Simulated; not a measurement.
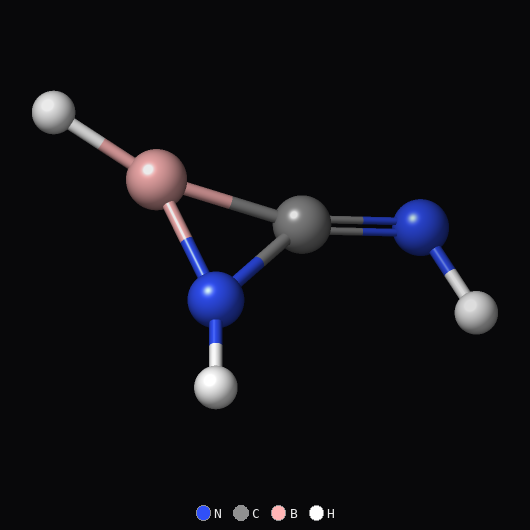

The picture shows the input geometry.

The calculation was set up as follows.

```yaml
crystal:
  periodic: [false, false, false]
  atoms:
    - {symbol: N, position_ang: [-1.387861, 0.620894, -0.862429]}
    - {symbol: C, position_ang: [-0.493852, 0.217800, -0.078094]}
    - {symbol: B, position_ang: [0.265405, -0.123056, 1.183656]}
    - {symbol: N, position_ang: [0.786753, -0.362373, -0.073199]}
    - {symbol: H, position_ang: [-1.124937, 0.499373, -1.840542]}
    - {symbol: H, position_ang: [0.514687, -0.233134, 2.334328]}
    - {symbol: H, position_ang: [1.501005, -0.687506, -0.709419]}
basis:
  gaussian: {orbitals: "6-31G*"}
hamiltonian: {xc: {name: revPBE}}
md: {timestep: 0.5 fs, n_steps: 30, ensemble: nve, temperature: 500, initial_velocities: maxwell_boltzmann, seed: 204}
```

Command:

```sh
dft run in.yaml --threads 2 --pin off --events-out ev --progress --plain --max-ram 4352MiB
```

What the program printed (its end):

```
mean field -4739.10103443 eV, -174.1587507373 hartree, gradient 2.2e-5 eV, S^2 0.000000; 1 other end points of the search recorded, 0 dependent functions left out
the calculation of the forces begins
reference -4739.10106068 eV, -174.1587517020 hartree; 14, 14 occupied and 52, 52 virtual orbitals, 792 factors
md step    30: t =    15.00 fs  T =   211.2 K  F+E_penalty+E_count = -4739.10103443 eV  E_kin = 0.136501 eV  conserved = -4738.96453312 eV  (51 SCF iters)
Total energy: -4739.10106068 eV, -174.1587517020 hartree
Atom 0 at    -1.427564     0.669496    -0.840256 Å, force     0.190486    -1.273831    -0.724784 eV/Å
Atom 1 at    -0.498267     0.160590    -0.113930 Å, force     0.347445     1.316281     0.398927 eV/Å
Atom 2 at     0.233836    -0.097831     1.191705 Å, force     0.374170    -0.358554    -1.021534 eV/Å
Atom 3 at     0.886401    -0.340400    -0.077639 Å, force    -0.979150    -0.921812     0.109155 eV/Å
Atom 4 at    -1.311333     0.388794    -1.853915 Å, force     0.086469     0.483651     0.580897 eV/Å
Atom 5 at     0.342429    -0.314394     2.354106 Å, force     0.159376     0.039888     0.200621 eV/Å
Atom 6 at     1.417848    -1.065183    -0.621544 Å, force    -0.178796     0.714377     0.456718 eV/Å
Dipole moment:     0.493241    -0.439320    -0.133507 e Å
```

The run converged.

The run behind this (7 atoms in its input) needed 40 s of wall time on 2 threads of Intel Xeon Platinum 8259CL. The host was shared, so the time is rough. The program was a development build.
